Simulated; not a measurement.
Geometry relaxation, with input and output: SnH₅ClF₂

SnH₅ClF₂, computed with RKS revPBE-D4/def2-SVP.

The input holds or restrains some coordinates. It belongs to a series of runs on one base structure; here: pulled along the bonds that form and break, towards end B.

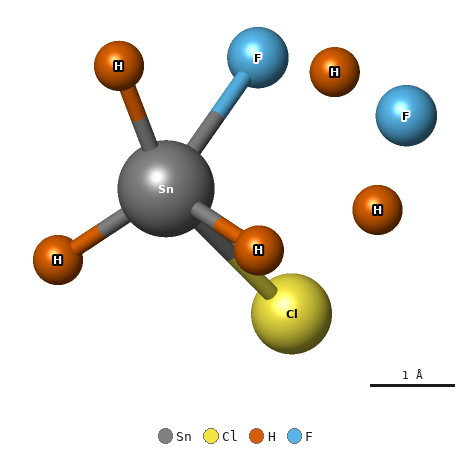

Figure 1. The structure as given in the input (ball-and-stick view, seen at a tilt). Sticks mark near contacts. Bond lengths as drawn: Cl–Sn 2.82 Å, F–Sn 2.33 Å and H–Sn 1.70 to 1.71 Å.

Results in brief:

| quantity | value |
| --- | --- |
| outcome | converged under the restraints of the input |
| total energy | −23858.6356 eV |
| mean-field energy | −23858.2889 eV |
| largest force (length of the vector) at the end, held atoms and coordinates included | 1.520 eV/Å |
| hardware | 2 threads of Arm Neoverse V1, 24 GiB of memory available, shared host |
| wall time | 13 s (CPU time 26 s) |
| peak memory | 0.14 GiB |

Input:
```yaml
crystal:
  periodic: [false, false, false]
  atoms:
    - { symbol: Sn, position_ang: [-1.1916, -0.898, -0.0324] }
    - { symbol: Cl, position_ang: [1.537, -1.003, 0.663] }
    - { symbol: H, position_ang: [-0.7613, -2.2784, -0.9506] }
    - { symbol: H, position_ang: [-1.3265, -0.9275, 1.6669] }
    - { symbol: H, position_ang: [-2.538, -0.1294, -0.7354] }
    - { symbol: H, position_ang: [0.748, 1.6298, -0.4066] }
    - { symbol: F, position_ang: [-0.2993, 1.1421, -0.7136] }
    - { symbol: H, position_ang: [1.9932, 0.6701, 0.4453] }
    - { symbol: F, position_ang: [1.8384, 1.7944, 0.0632] }
basis:
  gaussian: { orbitals: def2-SVP }
hamiltonian:
  xc: revpbe
  dispersion: d4
relax:
  f_tol: 0.15
  max_steps: 25
  restrain:
    - { distance: [0, 6], at: 1.96, k: 30.0 }
    - { distance: [5, 8], at: 0.88, k: 30.0 }
    - { distance: [7, 1], at: 1.33, k: 30.0 }
    - { distance: [0, 1], at: 3.71, k: 30.0 }
    - { distance: [5, 6], at: 2.18, k: 30.0 }
    - { distance: [7, 8], at: 2.18, k: 30.0 }
output:
  orbitals: {}
```

Command:
```bash
dft run input.yaml --threads 2 --pin off --max-ram 3072MiB --backend cpu --events-out ev --progress --plain --runs-dir out
```

What the program printed:
```
The last accepted step is kept in [file] (removed where the run ends without a failure and the disk answers)
Engine: dft, aarch64-unknown-linux-gnu
Functional definition: revPBE
  parameter kappa = 1.245
  parameter beta = 0.06672455060314922
  exchange = pbe_x(kappa = kappa, mu = beta*pi^2/3)
  correlation = pbe_c(beta = beta)
1072 factors; their error is unknown
mean field evaluation 1: about -23855.1080 eV, gradient 4.0e1 eV
mean field evaluation 2: about -23846.6093 eV, gradient 8.2e1 eV
mean field evaluation 4: about -23857.8875 eV, gradient 4.3e0 eV
mean field evaluation 8: about -23857.9228 eV, gradient 1.1e-1 eV
mean field evaluation 16: about -23857.8835 eV, gradient 6.7e-5 eV
mean field -23857.88354357 eV, -876.7610487719 hartree, gradient 6.7e-5 eV, S^2 0.000000; 0 other end points of the search recorded, 0 dependent functions left out
the calculation of the forces begins
reference -23857.88359246 eV, -876.7610505687 hartree; 31, 31 occupied and 66, 66 virtual orbitals, 1072 factors
relax step   1: F+E_penalty+E_count = -23858.33131724 eV  Δ(F+E_penalty+E_count) = +0.000e0 eV  max|allowed force component| = 1.315e0 eV/Å  E_restraint = 47.14157762 eV  max|allowed force component, restraints' pulls added| = 3.931e1 eV/Å  Δτ_max = 0.0000 Å  (26 SCF iters, accepted)
  distance Sn 0 - F 6 = 2.3286 Å
  distance H 5 - F 8 = 1.1987 Å
  distance H 7 - Cl 1 = 1.7478 Å
  distance Sn 0 - Cl 1 = 2.8178 Å
  distance H 5 - F 6 = 1.1954 Å
  distance H 7 - F 8 = 1.1975 Å
these checks for a lower state are left out or cut short: starts, cluster_reference, orbital_swaps, neighbouring_geometries, increment
1072 factors; their error is unknown
mean field -23857.80281553 eV, -876.7580820711 hartree, gradient 1.9e-5 eV, S^2 0.000000; 0 other end points of the search recorded, 0 dependent functions left out
the calculation of the forces begins
reference -23857.80286503 eV, -876.7580838903 hartree; 31, 31 occupied and 66, 66 virtual orbitals, 1072 factors
relax step   2: F+E_penalty+E_count = -23858.23088777 eV  Δ(F+E_penalty+E_count) = +1.004e-1 eV  max|allowed force component| = 2.827e0 eV/Å  E_restraint = 21.40666081 eV  max|allowed force component, restraints' pulls added| = 2.674e1 eV/Å  Δτ_max = 0.1948 Å  (33 SCF iters, accepted)
  distance Sn 0 - F 6 = 2.1743 Å
  distance H 5 - F 8 = 1.0560 Å
  distance H 7 - Cl 1 = 1.5133 Å
  distance Sn 0 - Cl 1 = 3.1434 Å
  distance H 5 - F 6 = 1.4765 Å
  distance H 7 - F 8 = 1.4724 Å
these checks for a lower state are left out or cut short: starts, cluster_reference, orbital_swaps, neighbouring_geometries, increment
1072 factors; their error is unknown
mean field evaluation 32: about -23857.6124 eV, gradient 1.4e-5 eV
mean field -23857.61237867 eV, -876.7510836457 hartree, gradient 1.4e-5 eV, S^2 0.000000; 0 other end points of the search recorded, 0 dependent functions left out
the calculation of the forces begins
reference -23857.61242861 eV, -876.7510854810 hartree; 31, 31 occupied and 66, 66 virtual orbitals, 1072 factors
relax step   3: F+E_penalty+E_count = -23858.01352114 eV  Δ(F+E_penalty+E_count) = +2.174e-1 eV  max|allowed force component| = 5.334e0 eV/Å  E_restraint = 5.22386309 eV  max|allowed force component, restraints' pulls added| = 1.158e1 eV/Å  Δτ_max = 0.1949 Å  (31 SCF iters, accepted)
  distance Sn 0 - F 6 = 2.0244 Å
  distance H 5 - F 8 = 0.8662 Å
  distance H 7 - Cl 1 = 1.3041 Å
  distance Sn 0 - Cl 1 = 3.3800 Å
  distance H 5 - F 6 = 1.8437 Å
  distance H 7 - F 8 = 1.8318 Å
these checks for a lower state are left out or cut short: starts, cluster_reference, orbital_swaps, neighbouring_geometries, increment
1072 factors; their error is unknown
mean field -23857.84534513 eV, -876.7596450050 hartree, gradient 1.7e-5 eV, S^2 0.000000; 0 other end points of the search recorded, 0 dependent functions left out
the calculation of the forces begins
reference -23857.84539541 eV, -876.7596468528 hartree; 31, 31 occupied and 66, 66 virtual orbitals, 1072 factors
relax step   4: F+E_penalty+E_count = -23858.20901902 eV  Δ(F+E_penalty+E_count) = -1.955e-1 eV  max|allowed force component| = 2.089e0 eV/Å  E_restraint = 0.47120400 eV  max|allowed force component, restraints' pulls added| = 2.697e0 eV/Å  Δτ_max = 0.1927 Å  (28 SCF iters, accepted)
  distance Sn 0 - F 6 = 1.9675 Å
  distance H 5 - F 8 = 0.9224 Å
  distance H 7 - Cl 1 = 1.2746 Å
  distance Sn 0 - Cl 1 = 3.6164 Å
  distance H 5 - F 6 = 2.0739 Å
  distance H 7 - F 8 = 2.0995 Å
these checks for a lower state are left out or cut short: starts, cluster_reference, orbital_swaps, neighbouring_geometries, increment
1072 factors; their error is unknown
mean field -23858.12073593 eV, -876.7697654305 hartree, gradient 1.0e-5 eV, S^2 0.000000; 0 other end points of the search recorded, 0 dependent functions left out
the calculation of the forces begins
reference -23858.12078623 eV, -876.7697672787 hartree; 31, 31 occupied and 66, 66 virtual orbitals, 1072 factors
relax step   5: F+E_penalty+E_count = -23858.47133720 eV  Δ(F+E_penalty+E_count) = -2.623e-1 eV  max|allowed force component| = 1.289e0 eV/Å  E_restraint = 0.07536649 eV  max|allowed force component, restraints' pulls added| = 1.523e0 eV/Å  Δτ_max = 0.1947 Å  (28 SCF iters, accepted)
  distance Sn 0 - F 6 = 1.9722 Å
  distance H 5 - F 8 = 0.9212 Å
  distance H 7 - Cl 1 = 1.2906 Å
  distance Sn 0 - Cl 1 = 3.7065 Å
  distance H 5 - F 6 = 2.1419 Å
  distance H 7 - F 8 = 2.1670 Å
these checks for a lower state are left out or cut short: starts, cluster_reference, orbital_swaps, neighbouring_geometries, increment
1072 factors; their error is unknown
mean field -23858.26630914 eV, -876.7751151471 hartree, gradient 7.7e-6 eV, S^2 0.000000; 0 other end points of the search recorded, 0 dependent functions left out
the calculation of the forces begins
reference -23858.26636021 eV, -876.7751170238 hartree; 31, 31 occupied and 66, 66 virtual orbitals, 1072 factors
relax step   6: F+E_penalty+E_count = -23858.61358782 eV  Δ(F+E_penalty+E_count) = -1.423e-1 eV  max|allowed force component| = 1.167e0 eV/Å  E_restraint = 0.04395062 eV  max|allowed force component, restraints' pulls added| = 6.176e-1 eV/Å  Δτ_max = 0.1949 Å  (28 SCF iters, accepted)
  distance Sn 0 - F 6 = 1.9720 Å
  distance H 5 - F 8 = 0.9218 Å
  distance H 7 - Cl 1 = 1.3056 Å
  distance Sn 0 - Cl 1 = 3.7182 Å
  distance H 5 - F 6 = 2.1623 Å
  distance H 7 - F 8 = 2.1722 Å
these checks for a lower state are left out or cut short: starts, cluster_reference, orbital_swaps, neighbouring_geometries, increment
1072 factors; their error is unknown
mean field -23858.28884713 eV, -876.7759434029 hartree, gradient 2.2e-5 eV, S^2 0.000000; 0 other end points of the search recorded, 0 dependent functions left out
the calculation of the forces begins
reference -23858.28889824 eV, -876.7759452811 hartree; 31, 31 occupied and 66, 66 virtual orbitals, 1072 factors
relax step   7: F+E_penalty+E_count = -23858.63559583 eV  Δ(F+E_penalty+E_count) = -2.201e-2 eV  max|allowed force component| = 1.334e0 eV/Å  E_restraint = 0.03003427 eV  max|allowed force component, restraints' pulls added| = 5.243e-2 eV/Å  Δτ_max = 0.1491 Å  (27 SCF iters, accepted)
  distance Sn 0 - F 6 = 1.9731 Å
  distance H 5 - F 8 = 0.9183 Å
  distance H 7 - Cl 1 = 1.3171 Å
  distance Sn 0 - Cl 1 = 3.7094 Å
  distance H 5 - F 6 = 2.1682 Å
  distance H 7 - F 8 = 2.1726 Å
1072 factors; their error is unknown
mean field evaluation 64: about -23854.6732 eV, gradient 4.7e1 eV
```

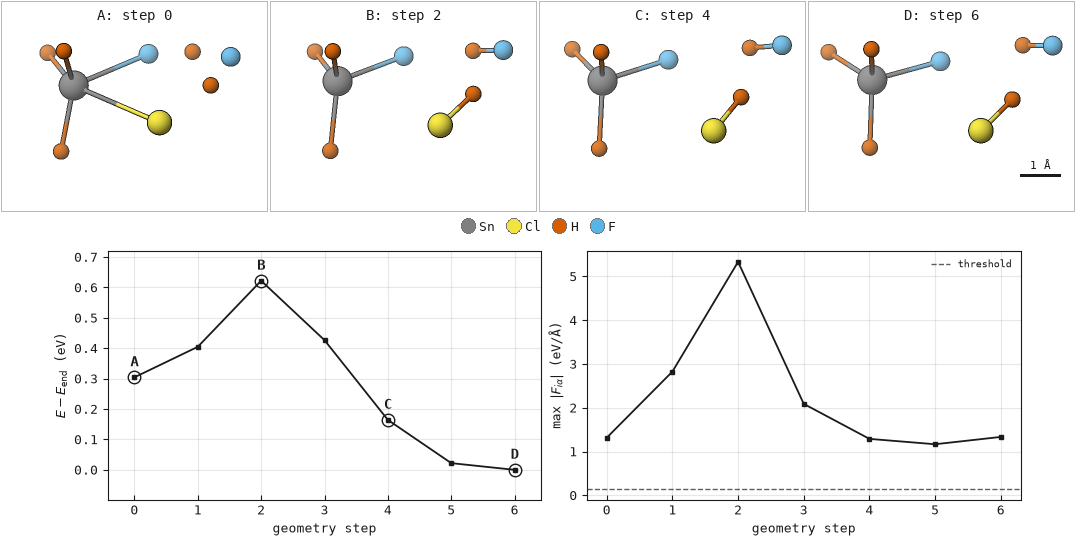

Figure 2. Frames of the restrained relaxation (ball-and-stick view, seen at a tilt) above the curves, on which the letters mark them (the first geometry is step 0 here and step 1 in the log).

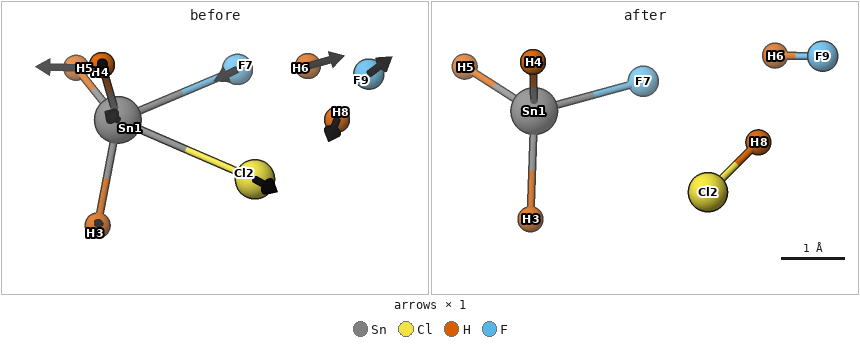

Figure 3. Before (left) and after (right) the restrained relaxation, at one scale (ball-and-stick view, seen at a tilt). The black arrows give the displacements, at true length. After 6 geometry steps the energy has fallen by 0.304 eV. Largest force component: 1.3 eV/Å at the start, 1.3 eV/Å at the end. H5 moves most after the best rigid fit: 0.66 Å. Largest moves by element: H 0.66 Å, Cl 0.55 Å, F 0.51 Å, Sn 0.36 Å. Among the contacts that change: Sn1–Cl2 2.818 → 3.709 Å, Cl2–H8 1.748 → 1.317 Å, Sn1–F7 2.329 → 1.973 Å, H6–F9 1.199 → 0.918 Å. New bonds form: Cl2–H8 (1.75 → 1.32 Å), H6–F9 (1.20 → 0.92 Å). Among the angles that change: H5–Sn1–F7 77.7° → 101.1°, H3–Sn1–F7 116.9° → 106.0°, H3–Sn1–H4 122.7° → 116.3°. (Atoms are counted from 1 in the order of the input.)

```
mean field -23858.28884713 eV, -876.7759434029 hartree, gradient 2.2e-5 eV, S^2 0.000000; 1 other end points of the search recorded, 0 dependent functions left out
the calculation of the forces begins
reference -23858.28889824 eV, -876.7759452811 hartree; 31, 31 occupied and 66, 66 virtual orbitals, 1072 factors
Total energy: -23858.63564694 eV, -876.7886880608 hartree
Atom 0 at    -1.515170    -0.811523    -0.161838 Å, force    -0.183809    -0.267672     0.107364 eV/Å
Atom 1 at     2.042281    -1.100138     0.848664 Å, force     0.034573     0.391052    -0.075142 eV/Å
Atom 2 at    -0.802601    -2.146043    -0.981239 Å, force     0.007368    -0.006964     0.000484 eV/Å
Atom 3 at    -1.388776    -0.816252     1.553859 Å, force     0.003976    -0.011047     0.019621 eV/Å
Atom 4 at    -3.112081    -0.447016    -0.716976 Å, force    -0.024232    -0.024480     0.001028 eV/Å
Atom 5 at     1.174460     2.073026    -0.378124 Å, force    -1.333713    -0.456651    -0.569034 eV/Å
Atom 6 at    -0.527770     0.786923    -0.764498 Å, force     0.484306     0.535460    -0.073514 eV/Å
Atom 7 at     2.150099     0.185834     0.585140 Å, force    -0.054164    -0.189821     0.022032 eV/Å
Atom 8 at     1.979457     2.275289     0.014811 Å, force     1.065696     0.030122     0.567160 eV/Å
Dipole moment:    -0.532399    -0.276720    -0.019355 e Å
```

Trajectory as extended XYZ (Å, eV, eV/Å), 7 frames, from step=1 to step=7:
```
9
Properties=species:S:1:pos:R:3:forces:R:3 step=1 energy=-23858.33132
Sn   -1.1916   -0.8980   -0.0324    1.0705   0.7551  -0.0161
Cl    1.5370   -1.0030    0.6630    0.2489   1.1229  -0.1993
H    -0.7613   -2.2784   -0.9506   -0.0029  -0.1172  -0.0310
H    -1.3265   -0.9275    1.6669   -0.1477  -0.0858   0.1789
H    -2.5380   -0.1294   -0.7354   -0.3547   0.1757  -0.2021
H     0.7480    1.6298   -0.4066   -0.5061  -0.9623   0.1398
F    -0.2993    1.1421   -0.7136    0.6489   0.0642   0.3605
H     1.9932    0.6701    0.4453   -0.8638   0.3628  -0.5448
F     1.8384    1.7944    0.0632   -0.0931  -1.3154   0.3139
9
Properties=species:S:1:pos:R:3:forces:R:3 step=2 energy=-23858.23089
Sn   -1.3176   -0.8399   -0.0869    2.8265  -0.3721   0.9427
Cl    1.7234   -0.9600    0.7002    0.3664   1.8166  -0.2384
H    -0.7633   -2.2760   -0.9493   -0.1092   0.4868   0.2586
H    -1.3288   -0.9278    1.6646   -0.0302   0.0139  -0.4627
H    -2.5523   -0.1219   -0.7429   -2.4472   0.9148  -1.0660
H     0.8583    1.6752   -0.3713    0.8251  -0.1328   0.5125
F    -0.4260    1.0380   -0.7241    0.4930  -0.5646   0.4919
H     1.9937    0.5136    0.4873   -0.5470  -1.4173   0.0054
F     1.8124    1.8989    0.0222   -1.3775  -0.7453  -0.4439
9
Properties=species:S:1:pos:R:3:forces:R:3 step=3 energy=-23858.01352
Sn   -1.4032   -0.8208   -0.1177    2.8018  -1.5233   1.4767
Cl    1.8643   -0.9497    0.7378    0.0339  -0.3719   0.0906
H    -0.7644   -2.2641   -0.9431   -0.1911   0.6051   0.3064
H    -1.3272   -0.9268    1.6524   -0.0488   0.0360  -0.6516
H    -2.6047   -0.1065   -0.7637   -3.3289   0.9560  -1.2865
H     1.0108    1.7701   -0.3362   -5.3335  -1.8463  -2.0836
F    -0.5746    0.9190   -0.7380    1.0550   0.0929   0.2458
H     2.0246    0.3301    0.5452    0.0189   0.4053  -0.1116
F     1.7743    2.0489   -0.0368    4.9927   1.6460   2.0139
9
Properties=species:S:1:pos:R:3:forces:R:3 step=4 energy=-23858.20902
Sn   -1.4839   -0.8583   -0.1210    1.1243  -1.0982   0.8554
Cl    2.0115   -1.0227    0.7918   -0.0744  -0.9309   0.1526
H    -0.7745   -2.2394   -0.9310   -0.1699   0.2881   0.1536
H    -1.3318   -0.9260    1.6234   -0.1029  -0.0058  -0.3778
H    -2.7371   -0.0997   -0.7990   -2.0886   0.0528  -0.5142
H     1.0642    1.8677   -0.3557   -1.3573  -0.4901  -0.5238
F    -0.6800    0.8205   -0.7587    1.6336   0.9630  -0.0080
H     2.0758    0.2346    0.5930    0.0861   1.1081  -0.2045
F     1.8557    2.2234   -0.0429    0.9490   0.1130   0.4668
9
Properties=species:S:1:pos:R:3:forces:R:3 step=5 energy=-23858.47134
Sn   -1.5039   -0.8549   -0.1273    0.0911  -0.2024   0.1006
Cl    2.0757   -1.0574    0.8129   -0.0560  -0.3522   0.0618
H    -0.7954   -2.2200   -0.9193   -0.0836   0.0892   0.0034
H    -1.3507   -0.9282    1.5942   -0.0769   0.0383  -0.0938
H    -2.9125   -0.1839   -0.7962   -0.6964  -0.3638   0.0385
H     1.1280    1.9550   -0.3665   -1.2890  -0.4764  -0.5288
F    -0.6233    0.7891   -0.7686    1.1385   0.6465   0.0452
H     2.0652    0.2147    0.5952    0.0607   0.5466  -0.1128
F     1.9168    2.2858   -0.0247    0.9116   0.0743   0.4859
9
Properties=species:S:1:pos:R:3:forces:R:3 step=6 energy=-23858.61359
Sn   -1.5109   -0.8245   -0.1499   -0.1973  -0.2847   0.0872
Cl    2.0689   -1.0787    0.8225   -0.0319   0.0871  -0.0047
H    -0.8181   -2.1977   -0.9351   -0.0421   0.0728  -0.0296
H    -1.3758   -0.9020    1.5715   -0.0325   0.0781  -0.0681
H    -3.0479   -0.3179   -0.7547   -0.1093  -0.1925   0.0809
H     1.1596    2.0498   -0.3786   -1.1666  -0.4282  -0.4920
F    -0.5395    0.7730   -0.7767    0.6931   0.5505   0.0001
H     2.0976    0.2079    0.6026    0.0230   0.1097  -0.0545
F     1.9659    2.2901   -0.0019    0.8634   0.0071   0.4807
9
Properties=species:S:1:pos:R:3:forces:R:3 step=7 energy=-23858.63560
Sn   -1.5152   -0.8115   -0.1618   -0.1838  -0.2677   0.1074
Cl    2.0423   -1.1001    0.8487    0.0346   0.3911  -0.0751
H    -0.8026   -2.1460   -0.9812    0.0074  -0.0070   0.0005
H    -1.3888   -0.8163    1.5539    0.0040  -0.0110   0.0196
H    -3.1121   -0.4470   -0.7170   -0.0242  -0.0245   0.0010
H     1.1745    2.0730   -0.3781   -1.3337  -0.4567  -0.5690
F    -0.5278    0.7869   -0.7645    0.4843   0.5355  -0.0735
H     2.1501    0.1858    0.5851   -0.0542  -0.1898   0.0220
F     1.9795    2.2753    0.0148    1.0657   0.0301   0.5672
```

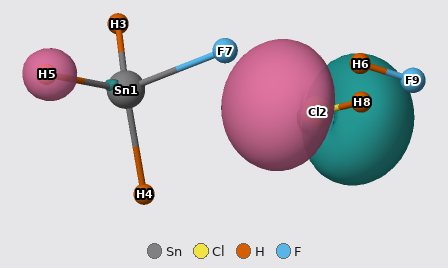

Figure 4. One frontier orbital at ±0.15 Å⁻³ᐟ² (teal and pink are the two phases), seen from the side. The HOMO−1, at −7.46 eV.

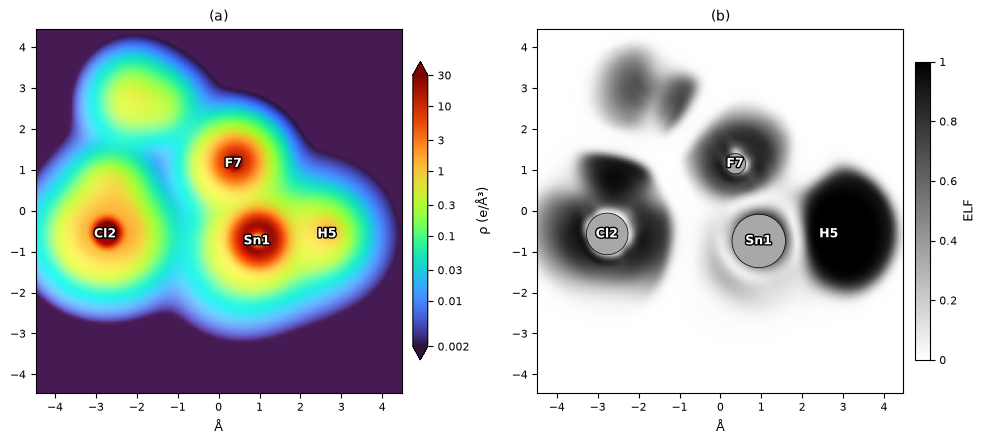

Figure 5. (a) electron density; (b) electron localisation function on the plane of atoms H5, Sn1 and F7. Grey discs, where drawn, cover atomic cores. The section cuts through Sn, Cl, H and F sites. Sn–F (1.97 Å): ρ is about 0.66 e/Å³ halfway; the ELF peaks at about 0.80 in the valence shell of F, 0.5 Å from its nucleus, and drops to about 0.10 between the two atoms. Sn–H (1.73 Å): ρ is about 1.1 e/Å³ halfway, with its minimum of 0.71 e/Å³ about 1.1 Å from Sn; the ELF climbs to about 1 towards the hydrogen, as it does in any bond to H.

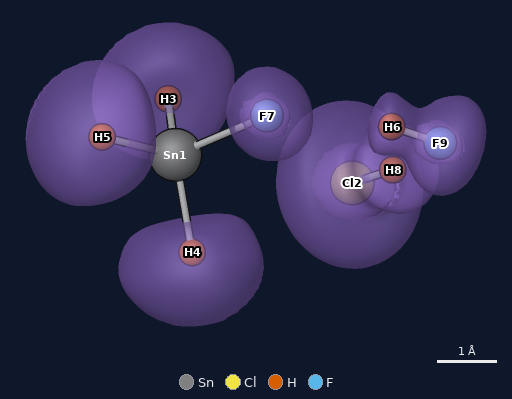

Figure 6. Isosurface of the electron localisation function at 0.75 (purple), seen from the side. Core shells and regions of very low density are left out. Profiles from the grid: Sn1···Cl2 (3.71 Å): the ELF is only about 0.05 between them (a non-bonded, intermolecular contact). Sn–F (1.97 Å): the ELF peaks at about 0.80 in the valence shell of F, 0.5 Å from its nucleus, and drops to about 0.10 between the two atoms.
